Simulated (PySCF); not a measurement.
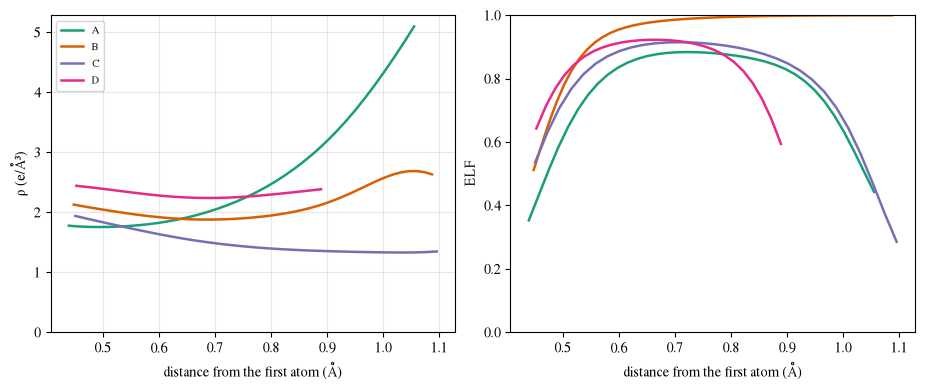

Figure. C₆H₁₁OS (charge −1). Total electron density and electron localisation function along straight lines between neighbouring atoms. The curves leave out the atomic cores.

Geometry: GFN2-xTB.

Method: PBE0/pcSseg-1, SCF density, gas phase, non-relativistic in PySCF.

| atom | x (Å) | y (Å) | z (Å) |
| --- | --- | --- | --- |
| C | 3.0805 | -0.4045 | -0.2323 |
| C | 1.8667 | -0.0174 | 0.6006 |
| C | 0.6019 | 0.0471 | -0.2486 |
| O | -0.4791 | 0.3939 | 0.5884 |
| C | -1.7678 | 0.1023 | 0.1048 |
| C | -2.7265 | 1.1831 | 0.5401 |
| C | -2.1676 | -0.9587 | -0.6138 |
| S | -1.3106 | -2.3237 | -1.2100 |
| H | 2.9097 | -1.3663 | -0.7093 |
| H | 3.2593 | 0.3347 | -1.0114 |
| H | 3.9721 | -0.4744 | 0.3901 |
| H | 2.0301 | 0.9531 | 1.0794 |
| H | 1.7057 | -0.7545 | 1.3895 |
| H | 0.7182 | 0.8067 | -1.0440 |
| H | 0.4142 | -0.9244 | -0.7254 |
| H | -3.7550 | 0.8849 | 0.3483 |
| H | -2.6051 | 1.3768 | 1.6079 |
| H | -2.5284 | 2.1200 | 0.0094 |
| H | -3.2280 | -0.9694 | -0.8711 |

### Which curve belongs to which contact (C–C, C–H, C–O and C–S)? The first atom named is at distance zero.

Curve A: C–O (1.41 Å): the density is about 2.1 e/Å³ at the midpoint, with its minimum of 1.8 e/Å³ about 0.5 Å from C; the ELF peaks at about 0.90 between the atoms (a polar covalent bond). Curve B: C–H (1.09 Å): the density is about 2 e/Å³ at the midpoint; the ELF climbs to about 1 towards the hydrogen, as it does in any bond to H; an ordinary covalent bond to hydrogen. Curve C: C–S (1.72 Å): the density is about 1.4 e/Å³ at the midpoint; the ELF peaks at about 0.90 between the atoms, as expected for a covalent bond. Curve D: C–C (1.34 Å): the density is about 2.2 e/Å³ at the midpoint; the ELF peaks at about 0.90 between the atoms (a multiple bond).

Run time: the PBE0/pcSseg-1 NMR shielding run behind this (19 atoms in its input) took 43 s of wall time on one thread of Intel Xeon Platinum 8488C, with a peak memory of 0.88 GiB. The host was shared with other jobs, which can slow a run.
